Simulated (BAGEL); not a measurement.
**B3LYP/def2-TZVP (density fitting with qzvpp-jkfit) run of GaAsH4 (SMILES [GaH2][AsH2])**

Aim: the energy change on altering one bond length of GaAsH4 at B3LYP/def2-TZVP (density fitting with qzvpp-jkfit), from 2 runs. 

Program for the calculation: BAGEL 1.2.2.

6 further runs of the same task are left out: 3 that didn't finish, 3 set aside as unsound or not needed.

## Step 1: The molecule

GaAsH4: 6 atoms, total charge 0, spin state singlet. As SMILES, `[GaH2][AsH2]`. The shape comes from GFN2-xTB, which is rough for such elements, and wasn't checked as a minimum.

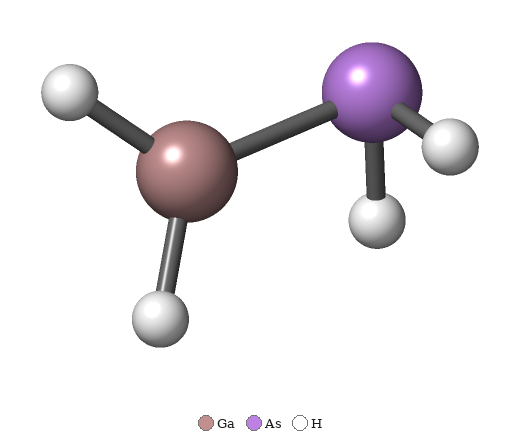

Viewed from a chosen angle; gallium pink, arsenic purple, hydrogen white.

## Step 2: The energy at B3LYP/def2-TZVP (density fitting with qzvpp-jkfit)

Contents of job.json:

```json
{ "bagel": [

{
  "title": "molecule",
  "basis": "def2-tzvp.json",
  "df_basis": "qzvpp-jkfit",
  "angstrom": "true",
  "geometry": [
    { "atom": "Ga", "xyz": [   -0.464760,   -0.770390,   -0.271560 ] },
    { "atom": "As", "xyz": [    0.369240,    1.500550,   -0.427600 ] },
    { "atom": "H", "xyz": [    0.116920,   -1.888760,    0.729810 ] },
    { "atom": "H", "xyz": [   -1.665560,   -1.457060,   -1.093730 ] },
    { "atom": "H", "xyz": [    1.693460,    0.952870,    0.046150 ] },
    { "atom": "H", "xyz": [   -0.049290,    1.662800,    1.016930 ] }
  ]
},
{
  "title": "ks",
  "xc_func": "b3lyp"
},
{
  "title": "print",
  "file": "orbitals.molden",
  "orbitals": "true"
}

]}
```

The basis set def2-TZVP is read from a file made from the Basis Set Exchange's data (not shown).

Command:

```sh
$ BAGEL_NUM_THREADS=1 BAGEL job.json > job.out
```

Log:

```text
* using 1 threads per process

  ===============================================================
  ===============================================================

  *** Geometry ***

  { "atom" : "Ga", "xyz" : [     -0.878269,     -1.455826,     -0.513174 ] },
  { "atom" : "As", "xyz" : [      0.697762,      2.835629,     -0.808047 ] },
  { "atom" : "H", "xyz" : [      0.220947,     -3.569239,      1.379141 ] },
  { "atom" : "H", "xyz" : [     -3.147452,     -2.753444,     -2.066850 ] },
  { "atom" : "H", "xyz" : [      3.200176,      1.800663,      0.087211 ] },
  { "atom" : "H", "xyz" : [     -0.093145,      3.142237,      1.921719 ] },

  Number of auxiliary basis functions:      604

  Since a DF basis is specified, we compute 2- and 3-index integrals:
    o Being stored without compression. Storage requirement is 0.070 GB

  Number of basis functions:      120
  Number of electrons      :       68

    * METHOD: MOLECULE                             0.41

  *** Kohn-Sham DFT ***

    * Removing 8673 points whose weight is below 1.00e-10
    * Grid points: 80763

  === Nuclear Repulsion ===
   289.2561489135

       - DIIS with orbital gradients will be used.

  === KS iteration (b3lyp / def2-tzvp.json) ===
      0      -4084.73089549          0.12647155           0.48
      1      -3857.90999876          0.60413847           0.43
      2      -4095.46884633          0.12822482           0.43
      3      -3932.15823728          0.49033573           0.43
      4      -4028.88892843          0.30510408           0.42
      5      -4050.88046765          0.23348869           0.42
      6      -4107.24782200          0.31965298           0.44
      7      -4140.07299509          0.26013892           0.47
      8      -4030.29317845          0.14007989           0.43
      9      -3988.15145926          0.21129802           0.42
     10      -4026.24988975          0.21052144           0.42
     11      -4028.14932710          0.23137350           0.42
     12      -4033.87625577          0.26649921           0.42
     13      -4036.11810889          0.23898203           0.42
     14      -3779.72157485          0.16451194           0.42
     15      -3971.15449074          0.16752730           0.42
     16      -4131.46824998          0.11288968           0.42
     17      -4159.28745798          0.06485571           0.42
     18      -4156.38017064          0.07641986           0.42
     19      -4155.10432872          0.08443020           0.42
     20      -4060.66280895          0.20709710           0.42
     21      -4162.28938761          0.03476414           0.42
     22      -4163.16255300          0.00886837           0.42
     23      -4163.21109265          0.00249127           0.42
     24      -4163.21544063          0.00056338           0.42
     25      -4163.21567814          0.00018038           0.42
     26      -4163.21569695          0.00004001           0.42
     27      -4163.21569777          0.00001349           0.43
     28      -4163.21569787          0.00000373           0.43
     29      -4163.21569787          0.00000190           0.43
     30      -4163.21569788          0.00000039           0.43
     31      -4163.21569788          0.00000009           0.43
     32      -4163.21569788          0.00000003           0.43
     33      -4163.21569788          0.00000001           0.44
    * SCF iteration converged.

    * Permanent dipole moment:
           (   -0.090987,    -0.178265,    -0.025705) a.u.

    * METHOD: KS                                  14.87

    * METHOD: PRINT                                0.03

  ===============================================================
```

Wall time 16 s (1 thread of Arm Neoverse V2, shared host); peak memory 0.51 GiB.

## Step 3: The distorted shape at the same level

Contents of calc.json:

```json
{ "bagel": [

{
  "title": "molecule",
  "basis": "def2-tzvp.json",
  "df_basis": "qzvpp-jkfit",
  "angstrom": true,
  "geometry": [
    { "atom": "Ga", "xyz": [   -2.053794,   -0.113186,   -0.840049 ] },
    { "atom": "As", "xyz": [   -1.219794,    2.157754,   -0.996089 ] },
    { "atom": "H", "xyz": [   -1.472114,   -1.231556,    0.161321 ] },
    { "atom": "H", "xyz": [   -3.254594,   -0.799856,   -1.662219 ] },
    { "atom": "H", "xyz": [    1.693460,    0.952870,    0.046150 ] },
    { "atom": "H", "xyz": [   -1.638324,    2.320004,    0.448441 ] }
  ]
},
{
  "title": "ks",
  "xc_func": "b3lyp"
},
{
  "title": "print",
  "file": "orbitals.molden",
  "orbitals": true
}

]}
```

The basis set def2-TZVP is read from a file made from the Basis Set Exchange's data (not shown).

Command:

```sh
$ BAGEL_NUM_THREADS=1 BAGEL calc.json > calc.out
```

Log:

```text
* using 1 threads per process

  ===============================================================
  ===============================================================

  *** Geometry ***

  { "atom" : "Ga", "xyz" : [     -3.881108,     -0.213891,     -1.587463 ] },
  { "atom" : "As", "xyz" : [     -2.305077,      4.077564,     -1.882335 ] },
  { "atom" : "H", "xyz" : [     -2.781892,     -2.327304,      0.304853 ] },
  { "atom" : "H", "xyz" : [     -6.150291,     -1.511509,     -3.141139 ] },
  { "atom" : "H", "xyz" : [      3.200176,      1.800663,      0.087211 ] },
  { "atom" : "H", "xyz" : [     -3.095984,      4.384172,      0.847431 ] },

  Number of auxiliary basis functions:      604

  Since a DF basis is specified, we compute 2- and 3-index integrals:
    o Being stored without compression. Storage requirement is 0.070 GB

  Number of basis functions:      120
  Number of electrons      :       68

    * METHOD: MOLECULE                             0.41

  *** Kohn-Sham DFT ***

    * Removing 7867 points whose weight is below 1.00e-10
    * Grid points: 81569

  === Nuclear Repulsion ===
   280.9968199013

       - DIIS with orbital gradients will be used.

  === KS iteration (b3lyp / def2-tzvp.json) ===
      0      -4084.60989349          0.12555471           0.47
      1      -3838.11979773          0.54634196           0.44
      2      -4094.33316759          0.12494547           0.44
      3      -3992.88130723          0.37329786           0.44
      4      -4040.07478252          0.25364243           0.44
      5      -4057.38924392          0.19771127           0.44
      6      -4156.90657464          0.09889012           0.45
      7      -4062.95854413          0.19507215           0.44
      8      -4149.81305751          0.09764004           0.44
      9      -4160.67608009          0.03997587           0.44
     10      -4162.38725994          0.02292327           0.44
     11      -4162.80625327          0.01168977           0.44
     12      -4162.76020105          0.01075863           0.44
     13      -4163.04347044          0.00507922           0.44
     14      -4163.04298135          0.00501025           0.44
     15      -4163.04076353          0.00512042           0.44
     16      -4163.04728759          0.00464821           0.45
     17      -4163.03529114          0.00547377           0.45
     18      -4163.06548306          0.00250501           0.45
     19      -4163.07234819          0.00050881           0.44
     20      -4163.07255569          0.00020035           0.45
     21      -4163.07258650          0.00008454           0.45
     22      -4163.07259363          0.00002737           0.44
     23      -4163.07259435          0.00001075           0.44
     24      -4163.07259442          0.00000082           0.45
     25      -4163.07259442          0.00000075           0.45
     26      -4163.07259443          0.00000008           0.44
     27      -4163.07259443          0.00000005           0.45
     28      -4163.07259443          0.00000001           0.45
     29      -4163.07259443          0.00000002           0.44
     30      -4163.07259443          0.00000000           0.45
    * SCF iteration converged.

    * Permanent dipole moment:
           (    0.744442,    -0.313466,     0.191849) a.u.

    * METHOD: KS                                  14.16

    * METHOD: PRINT                                0.03

  ===============================================================
```

Wall time 15 s (1 thread of Arm Neoverse V2, shared host); peak memory 0.52 GiB.

## Step 4: Results

At B3LYP/def2-TZVP (density fitting with qzvpp-jkfit):

| quantity | value |
| --- | --- |
| first shape: total energy | -4163.21570 Eh |
| first shape: dipole moment | 0.51 D |
| first shape: HOMO energy | -7.20 eV |
| first shape: LUMO energy | -2.13 eV |
| first shape: HOMO–LUMO gap | 5.07 eV |
| distorted shape: total energy | -4163.07259 Eh |
| distorted shape: dipole moment | 2.11 D |
| distorted shape: HOMO energy | -6.62 eV |
| distorted shape: LUMO energy | -4.67 eV |
| distorted shape: HOMO–LUMO gap | 1.94 eV |
| energy change with the As2–H5 bond stretched from 1.509 to 3.320 Å | 3.894 eV |

**Reading.** One bond (distorted shape) is far stretched, which a spin-restricted single reference describes badly; a broken-symmetry solution may lie lower. With the As2–H5 bond stretched from 1.509 to 3.320 Å the energy rises by 3.89 eV (90 kcal/mol). The first shape isn't relaxed at this level, so the change isn't measured from a minimum. A restricted reference can't describe the breaking bond well at this length.
